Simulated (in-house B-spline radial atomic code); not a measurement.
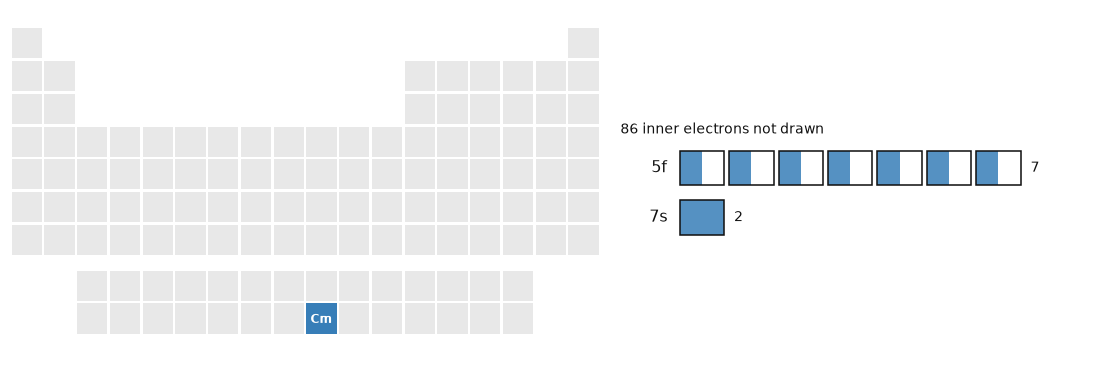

Left, the place of curium in the periodic table; right, the outer shells as the input fills them: a box for each of the 2l + 1 orbitals, shaded by the share of the shell that is filled, with the electron count at the right.

# RPA and GW calculation for Cm⁺

System: Cm⁺, configuration [Rn] 5f7 7s2.
Method: RPA, second-order and SOSEX correlation energies and G0W0 (contour deformation) on a scalar-relativistic (spin-free one-electron X2C) mean field, all electrons, B-spline basis (in-house B-spline radial atomic code).

**The input**
```
Z = 96
electrons = 95.0
configuration = [Rn] 5f7 7s2
hamiltonian = x2c
method = lda,vwn
lmax = 9
frozen_shells = 15
rms_radius = 5.815319278795736
spin_polarised = True
box_radius = 23.78
intervals = 69
```

The run was one of a batch that the task file lists, launched with:
```bash
python <driver script> task.json out
```

The program writes its results to a structured record and prints no log; tables and figures of this report are taken from that record.

**What the run reported**

- outcome: refused by the program
- hardware: 1 thread of Intel Xeon (Granite Rapids), 64 GiB of memory available, shared host

**Diagnosis**

The program refused the input; the driver noted: an empty level lies below or at an occupied one.

The run behind this lasted 0.2 s of wall time on one thread of Intel Xeon 6975P-C (Granite Rapids). The machine was shared, so the time is rough.
